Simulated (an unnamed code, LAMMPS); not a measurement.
# A ladder of settings on ionic liquid ethylammonium Br- at 410 K (144 atoms), part 4 of 4

Aim: see how far forces, energy, pressure and gap of ionic liquid ethylammonium Br- at 410 K (144 atoms) move when the settings change, and what each change costs. A setting counts as converged where the r.m.s. difference of forces stays under 1 % of the r.m.s. force.

unnamed code; Kohn-Sham DFT, PBE+D3(BJ), PAW (set soft_2), plane waves.

The cell: 24 C, 12 N, 96 H and 12 Br. The network of contacts between molecules at the start is that of the classical potential that made the cell. The density was typed from a rule of thumb and may lie off the real one at this temperature. Only the Γ point is sampled in the main run, in a cell whose shortest periodic width is 12 Å.

So far. Step 11 (Functional HSE06+D3(BJ)): Forces differ from the reference by 164 meV/Å r.m.s., 15 % of their size; the pressure by -1.5 GPa and the gap by +1.2 eV. It took 4 min and 14 cycles; the reference's time can't be set against it, since the two runs asked for unlike analyses. Step 12 (Other settings): Forces differ from the reference by 242 meV/Å r.m.s., 22 % of their size; the pressure by -1.8 GPa and the gap by -0.23 eV.

### Step 14. What the reference run shows

The comparisons rest on this run, so its electronic structure is set out here.

Length of the force by element:

| element | coordination | atoms | mean length of the force (eV/Å) | spread | least | most |
| --- | --- | --- | --- | --- | --- | --- |
| Br | all | 12 | 0.206 | 0.101 | 0.0855 | 0.455 |
| C | all | 24 | 2.45 | 1.14 | 0.382 | 4.78 |
| H | all | 96 | 1.34 | 0.752 | 0.229 | 3.81 |
| N | all | 12 | 2.61 | 1.36 | 0.730 | 5.68 |

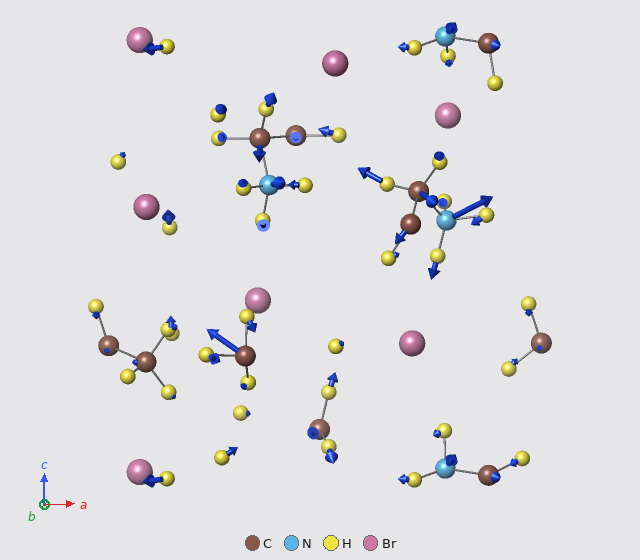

Forces as arrows; the longest in the cell is 5.68 eV/Å. Drawn is a slice 4 Å thick, seen along the normal of the ac plane. Bonds to atoms that aren't drawn are left out.

Löwdin charges by element (they lack the spilled electrons, 0.028 e an atom on average):

| element | coordination | atoms | mean charge (e) | spread | least | most |
| --- | --- | --- | --- | --- | --- | --- |
| Br | all | 12 | -0.707 | 0.023 | -0.741 | -0.668 |
| C | all | 24 | -0.306 | 0.158 | -0.501 | -0.112 |
| H | all | 96 | 0.249 | 0.0698 | 0.147 | 0.365 |
| N | all | 12 | -0.333 | 0.0124 | -0.354 | -0.311 |

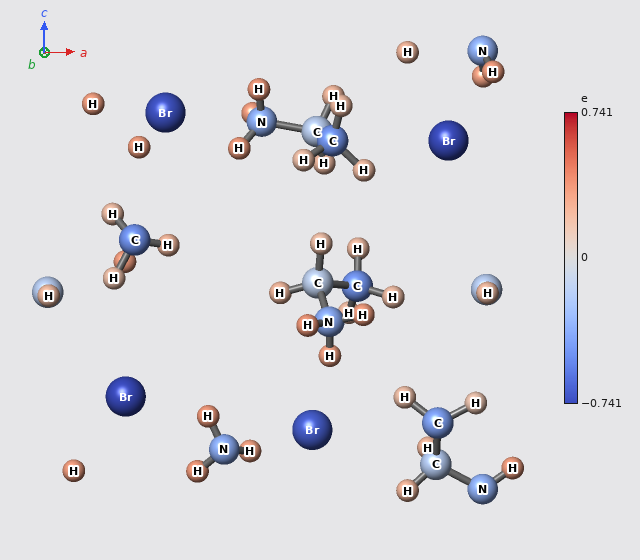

Atoms coloured by Löwdin charge. Drawn is a slice 4 Å thick, seen along the normal of the ac plane. Bonds to atoms that aren't drawn are left out.

States in the cell by windows of 1 eV, zero at the Fermi level; the larger projections on atomic orbitals stand beside the total:

| from (eV) | to (eV) | total | H s | C p | Br p | N p | C s | Br s |
| --- | --- | --- | --- | --- | --- | --- | --- | --- |
| -14 | -13 | 10.9 | 2.3 | 0.6 | 0.0 | 0.8 | 4.3 | 2.4 |
| -13 | -12 | 21.3 | 0.7 | 0.1 | 0.0 | 0.2 | 0.1 | 20.0 |
| -12 | -11 | 13.0 | 3.6 | 2.0 | 0.0 | 2.8 | 3.8 | 0.5 |
| -11 | -10 | 11.3 | 3.2 | 1.7 | 0.0 | 2.5 | 3.4 | 0.2 |
| -10 | -9 | 25.8 | 6.5 | 3.3 | 0.1 | 14.8 | 0.3 | 0.2 |
| -9 | -8 | 22.2 | 5.5 | 3.4 | 0.1 | 12.1 | 0.5 | 0.2 |
| -8 | -7 | 14.8 | 3.3 | 6.1 | 0.0 | 4.5 | 0.6 | 0.0 |
| -7 | -6 | 18.0 | 4.7 | 8.6 | 0.0 | 4.0 | 0.3 | 0.0 |
| -6 | -5 | 21.2 | 6.8 | 12.0 | 0.1 | 1.9 | 0.1 | 0.0 |
| -5 | -4 | 36.7 | 11.5 | 22.2 | 0.3 | 2.1 | 0.2 | 0.0 |
| -4 | -3 | 25.6 | 10.5 | 13.8 | 0.3 | 0.7 | 0.1 | 0.0 |
| -3 | -2 | 3.6 | 1.7 | 1.8 | 0.1 | 0.0 | 0.0 | 0.0 |
| -2 | -1 | 16.4 | 0.4 | 0.2 | 15.2 | 0.3 | 0.0 | 0.0 |
| -1 | 0 | 54.1 | 0.8 | 0.6 | 51.2 | 0.7 | 0.1 | 0.0 |
| 0 | 1 | 1.6 | 0.0 | 0.0 | 1.5 | 0.0 | 0.0 | 0.0 |
| 1 | 3 | 0.0 | 0.0 | 0.0 | 0.0 | 0.0 | 0.0 | 0.0 |
| 3 | 4 | 2.0 | 1.0 | 0.2 | 0.0 | 0.0 | 0.2 | 0.0 |
| 4 | 5 | 12.2 | 5.6 | 1.0 | 0.3 | 0.5 | 0.9 | 0.1 |

With fixed occupations the program's Fermi level is the highest filled level; weight inside the gap is the broadening of levels at its edges.

Between -21 and -14 eV lie 40 more states.

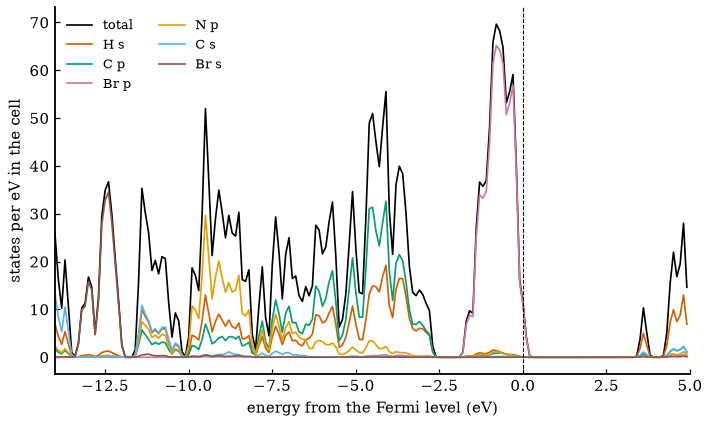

Total and projected density of states, with the broadening of the input.

The levels nearest the highest filled one (over half full), pooled over k-points and spins:

| level less the highest filled one (eV) | occupation |
| --- | --- |
| -0.309 | 2 |
| -0.268 | 2 |
| -0.257 | 2 |
| -0.225 | 2 |
| -0.169 | 2 |
| 0 | 2 |
| 3.61 | 0 |
| 4.40 | 0 |
| 4.51 | 0 |
| 4.57 | 0 |
| 4.76 | 0 |
| 4.78 | 0 |

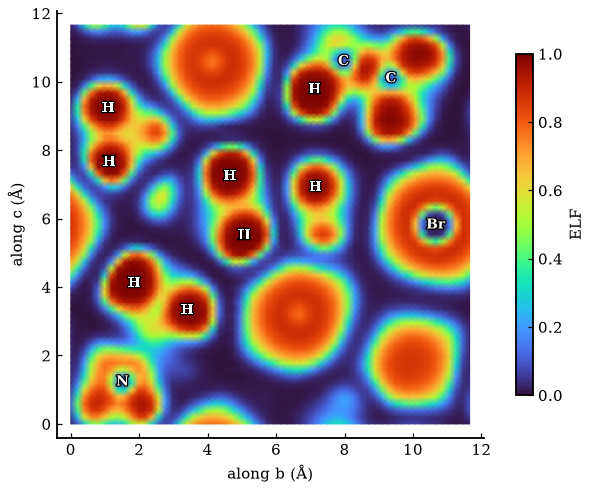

ELF in the bc plane at fractional x = 0.146, with atoms of H and C and N and Br within 0.2 Å of it. It is the smooth field of the valence electrons, not physical close to the nuclei. The map starts off the cell's origin, so that atoms lie inside it.

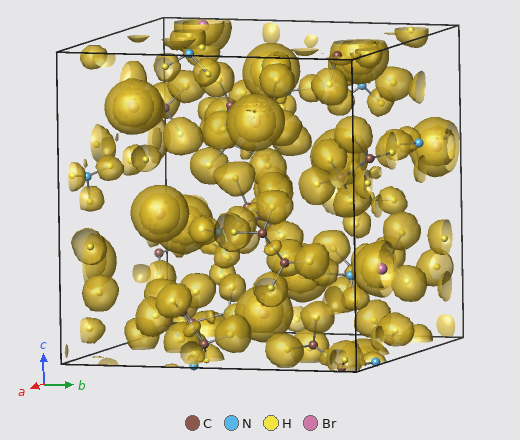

Surface of ELF = 0.85. Bonds to atoms that aren't drawn are left out.

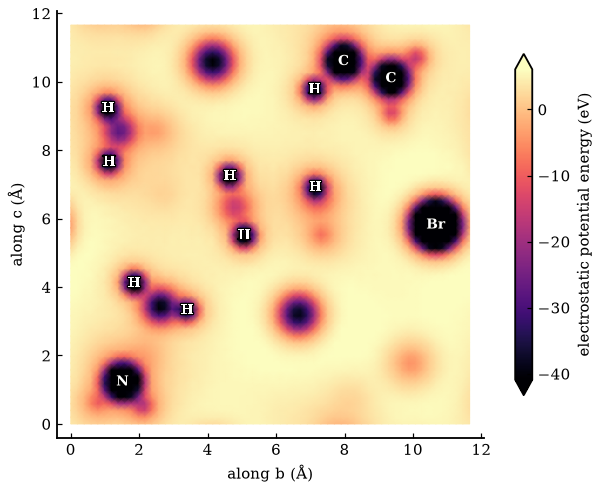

Electrostatic potential energy in the bc plane at fractional x = 0.146, with atoms of H and C and N and Br within 0.2 Å of it. With pseudopotentials it is smooth inside the atoms' cores, unlike the true potential. The map starts off the cell's origin, so that atoms lie inside it.

Mean Löwdin charges: Br -0.71, C -0.31, H +0.25, N -0.33 e (they miss 1.2 % of the electrons, so they add up to more than the cell's charge). The largest share in the top eV of filled states is Br p (96 % of the projected weight), and in the lowest eV of empty states H s (58 % of the projected weight).

### Step 15. Local order

Bonds and neighbours are counted at the geometry of the runs.

Density 1.59 g/cm³, 10.99 Å³ an atom.

Pair distribution functions g(r), in bins of 0.2 Å:

| r (Å) | total | H-H | H-C | H-Br | H-N | C-C | C-Br |
| --- | --- | --- | --- | --- | --- | --- | --- |
| 0.90 | 0.57 | 0.00 | 0.00 | 0.00 | 5.20 | 0.00 | 0.00 |
| 1.10 | 4.55 | 0.00 | 13.70 | 0.00 | 13.60 | 0.00 | 0.00 |
| 1.30 | 0.00 | 0.00 | 0.00 | 0.00 | 0.00 | 0.00 | 0.00 |
| 1.50 | 1.00 | 0.73 | 0.00 | 0.00 | 0.00 | 11.80 | 0.00 |
| 1.70 | 1.08 | 2.44 | 0.00 | 0.00 | 0.00 | 0.00 | 0.00 |
| 1.90 | 0.58 | 0.84 | 0.64 | 0.00 | 0.57 | 0.00 | 0.00 |
| 2.10 | 1.49 | 0.49 | 4.45 | 0.00 | 2.54 | 0.00 | 0.00 |
| 2.30 | 0.93 | 1.55 | 0.81 | 0.11 | 0.10 | 0.00 | 0.00 |
| 2.50 | 0.99 | 1.19 | 0.60 | 1.57 | 0.69 | 0.00 | 0.00 |
| 2.70 | 0.74 | 1.02 | 0.45 | 0.99 | 0.68 | 0.00 | 0.00 |
| 2.90 | 0.81 | 1.06 | 0.62 | 1.10 | 0.67 | 0.00 | 0.00 |
| 3.10 | 0.71 | 0.86 | 0.59 | 1.54 | 0.11 | 0.23 | 0.00 |
| 3.30 | 0.91 | 0.77 | 0.93 | 1.69 | 1.09 | 0.19 | 0.00 |
| 3.50 | 0.93 | 0.76 | 0.66 | 1.68 | 0.71 | 0.35 | 1.23 |
| 3.70 | 0.92 | 0.90 | 0.80 | 1.21 | 0.72 | 1.08 | 1.76 |
| 3.90 | 0.96 | 0.81 | 0.90 | 1.61 | 0.54 | 1.17 | 3.74 |
| 4.10 | 0.91 | 0.87 | 0.65 | 1.20 | 0.81 | 0.77 | 3.13 |
| 4.30 | 0.91 | 0.90 | 0.93 | 1.06 | 0.68 | 1.07 | 1.66 |
| 4.50 | 1.02 | 1.09 | 0.82 | 0.86 | 1.05 | 1.29 | 1.84 |
| 4.70 | 1.00 | 0.85 | 1.11 | 1.06 | 1.21 | 0.98 | 1.38 |
| 4.90 | 1.05 | 1.08 | 1.06 | 0.75 | 1.11 | 1.36 | 1.19 |
| 5.10 | 1.04 | 0.97 | 1.03 | 1.03 | 1.10 | 1.42 | 1.26 |
| 5.30 | 1.04 | 0.97 | 0.96 | 1.15 | 1.27 | 1.17 | 0.70 |
| 5.50 | 1.04 | 1.09 | 1.15 | 0.92 | 0.93 | 0.57 | 0.65 |
| 5.70 | 1.07 | 1.16 | 1.02 | 0.86 | 1.29 | 1.07 | 0.40 |

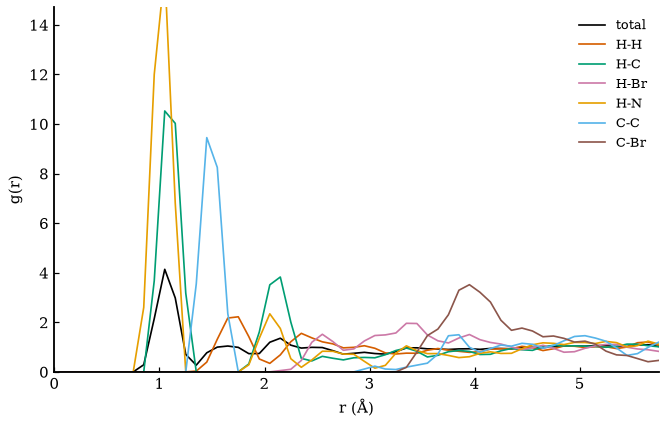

Pair distribution functions, lightly smoothed, with peaks cut at 14.

Bonds by pair of elements; cutoffs follow the first minimum of g(r), held within bounds set by covalent radii, and pairs that aren't listed don't count as bonded:

| pair A-B | cutoff (Å) | bonds | mean length (Å) | spread (Å) | shortest (Å) | B about A | A about B |
| --- | --- | --- | --- | --- | --- | --- | --- |
| H-C | 1.34 | 60 | 1.10 | 0.041 | 1.01 | 0.625 | 2.5 |
| H-N | 1.27 | 36 | 1.03 | 0.029 | 0.967 | 0.375 | 3 |
| C-C | 1.85 | 12 | 1.50 | 0.027 | 1.44 | 1 | 1 |
| C-N | 1.79 | 12 | 1.45 | 0.038 | 1.40 | 0.5 | 1 |

How many atoms have how many bonded neighbours:

| element | mean | 0 | 1 | 4 |
| --- | --- | --- | --- | --- |
| Br | 0 | 12 | 0 | 0 |
| C | 4 | 0 | 0 | 24 |
| H | 1 | 0 | 96 | 0 |
| N | 4 | 0 | 0 | 12 |

For some of the pairs, g(r) has its first main peak near 1.7 Å (H-H), 1.1 Å (H-C), 1.0 Å (H-N), 1.5 Å (C-C) and 4.0 Å (C-Br). With the cutoffs above, all C atoms have 4, all H atoms have 1 and all N atoms have 4 bonded neighbours.

The surroundings of N113, which bears the longest force, nearest first, numbered as they follow in the input and with coordinates relative to it.

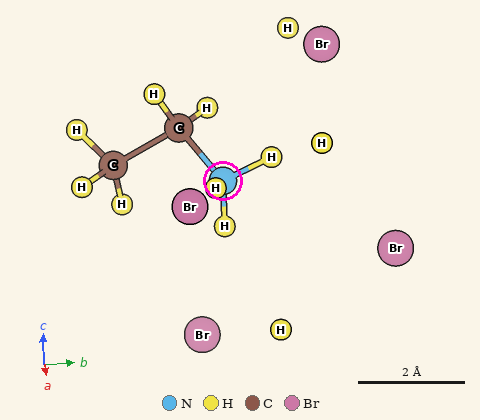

The atoms of the table, within 3.8 Å (arrows a, b, c point along x, y, z); some may hide others; the central atom is ringed.

| atom | x | y | z | distance (Å) | bonds | Löwdin charge (e) | Fx | Fy | Fz (eV/Å) |
| --- | --- | --- | --- | --- | --- | --- | --- | --- | --- |
| N113 | 0.00 | 0.00 | 0.00 | 0.00 | 4 | -0.33 | 4.84 | 2.00 | 2.20 |
| H120 | -0.24 | 0.02 | -0.96 | 0.99 | 1 | 0.34 | -0.57 | -0.05 | -2.10 |
| H121 | 0.00 | 0.93 | 0.43 | 1.03 | 1 | 0.33 | -0.07 | 1.10 | -0.24 |
| H119 | 1.06 | -0.19 | 0.15 | 1.09 | 1 | 0.32 | -1.27 | -0.31 | -0.75 |
| C112 | -0.80 | -0.78 | 0.85 | 1.41 | 4 | -0.17 | 1.38 | -4.49 | -0.87 |
| H118 | -1.61 | -0.18 | 1.01 | 1.91 | 1 | 0.21 | -2.77 | 1.36 | 1.47 |
| H117 | -0.27 | -1.25 | 1.68 | 2.11 | 1 | 0.23 | 0.03 | 1.30 | 0.69 |
| C111 | -1.11 | -2.02 | 0.08 | 2.31 | 4 | -0.48 | -1.25 | 0.03 | -1.60 |
| H116 | -1.69 | -1.85 | -0.85 | 2.65 | 1 | 0.17 | 0.62 | -0.04 | 0.29 |
| H115 | -0.26 | -2.67 | -0.09 | 2.68 | 1 | 0.19 | 0.95 | 0.22 | -0.41 |
| H114 | -1.69 | -2.67 | 0.65 | 3.23 | 1 | 0.21 | -1.60 | -1.14 | 1.44 |
| Br144 | 0.17 | 1.94 | 2.66 | 3.30 | 0 | -0.69 | -0.14 | 0.00 | 0.04 |
| H7 | 2.28 | 0.92 | -2.35 | 3.40 | 1 | 0.20 | 0.05 | 0.26 | -0.84 |
| Br139 | -0.95 | -0.42 | -3.27 | 3.44 | 0 | -0.71 | 0.01 | 0.14 | 0.03 |
| Br141 | 0.95 | 3.20 | -1.20 | 3.55 | 0 | -0.71 | -0.06 | 0.11 | -0.03 |
| Br138 | 3.52 | -0.81 | 0.48 | 3.64 | 0 | -0.67 | -0.17 | 0.02 | -0.05 |
| H42 | 2.94 | 1.76 | 1.48 | 3.73 | 1 | 0.35 | 0.36 | -0.08 | 0.57 |
| H72 | -2.80 | 1.44 | 2.19 | 3.84 | 1 | 0.19 | -1.77 | -0.23 | 0.56 |

The column of bonds counts only the pairs H-C within 1.34 Å, H-N within 1.27 Å, C-C within 1.85 Å, C-N within 1.79 Å; other neighbours, such as metal atoms beside each other in a compound, aren't counted, and periodic images can show an atom twice.

### Step 16. Results

| Item | Value |
| --- | --- |
| free energy per atom | -316.6454 eV/atom |
| pressure | 2.092 GPa |
| r.m.s. force component | 1.084 eV/Å |
| gap (highest filled to lowest empty level) | 3.614 eV |
| wall time of the 10 DFT runs | 17 min |

What this shows: Tightening the reference moves its forces by 0.51 % with a cutoff of 600 eV and 0.29 % with the k-mesh 2×2×2, within the tolerance. Of the other numerical variants, support functions high (0.60 %) and support functions low (0.64 %) stay within 1 % of the reference. Among the changes of functional, dispersion, potentials or spin set against this reference that can be judged, functional HSE06+D3(BJ) moves the forces most, by 164 meV/Å r.m.s. (15 %). Left aside here: accuracy = "high", hamiltonian.xc = "lda" and scf.initial_density.chi_scale = 0.1 (242 meV/Å). At 144 atoms the fastest of the runs at a preset level, support functions low, takes roughly 4.0 times the time of plane waves (whose run also made extra analyses, so the like-for-like ratio is larger), in 11 SCF cycles against 9. Differences between support functions and plane waves include what basis error the plane-wave run still has. The gap changes by +1.17 eV with HSE06 (besides, the parameters of the dispersion term change with the functional).

The highest filled and lowest empty levels differ by 3.61 eV (at Γ alone); a semilocal functional tends to put such gaps too low. In a disordered cell it changes from sample to sample and from frame to frame. With the cutoffs above, all C atoms have 4, all H atoms have 1 and all N atoms have 4 bonded neighbours.

**Limits.** The force components of 1.1 eV/Å r.m.s. come partly from thermal motion and partly from the difference between the classical potential and DFT, above all in bond lengths inside molecules. The pressure of 2.1 GPa is that of one thermal frame, in which the classical model's bond lengths enter as well as the volume, without the kinetic term and with the strain of bonds inside molecules.

Wall times in the study that this comes from, which may hold more runs than are used here (H8C2BrN, 144 atoms), on shared hosts:

| program | run | level | k-mesh | cutoff | hardware | wall time |
| --- | --- | --- | --- | --- | --- | --- |
| unnamed code | SCF and DOS | PBE+D3(BJ) | 1×1×1 | 420 eV | 4 threads of Arm Neoverse V1 | 19 s |
| unnamed code | SCF and DOS | PBE+D3(BJ), low-accuracy support functions | 1×1×1 | 420 eV | 4 threads of Arm Neoverse V1 | 78 s |
| unnamed code | SCF and DOS | PBE+D3(BJ) | 1×1×1 | 1320 eV | 4 threads of Arm Neoverse V1 | 2.8 min |
| unnamed code | SCF and DOS | PBE+D3(BJ) | 1×1×1 | 600 eV | 4 threads of Arm Neoverse V1 | 29 s |
| unnamed code | SCF and DOS | PBE+D3(BJ) | 2×2×2 | 420 eV | 4 threads of Arm Neoverse V1 | 2.7 min |
| unnamed code | SCF and DOS | PBE+D4 | 1×1×1 | 420 eV | 4 threads of Arm Neoverse V1 | 21 s |
| unnamed code | SCF and DOS | PBE+D3(BJ), high-accuracy support functions | 1×1×1 | 420 eV | 4 threads of Arm Neoverse V1 | 3.8 min |
| unnamed code | SCF and DOS | r2SCAN+D3(BJ) | 1×1×1 | 500 eV | 4 threads of Arm Neoverse V1 | 56 s |
| unnamed code | SCF and DOS | HSE06+D3(BJ) | 1×1×1 | 420 eV | 4 threads of Arm Neoverse V1 | 4 min |
| unnamed code | SCF and DOS | LDA+D3(BJ) | 1×1×1 | 420 eV | 4 threads of Arm Neoverse V1 | 22 s |

[Hosts, paths, dates, database ids (printed as entryN), source tags and the programs' standing remarks are cut or masked in the printed files.]
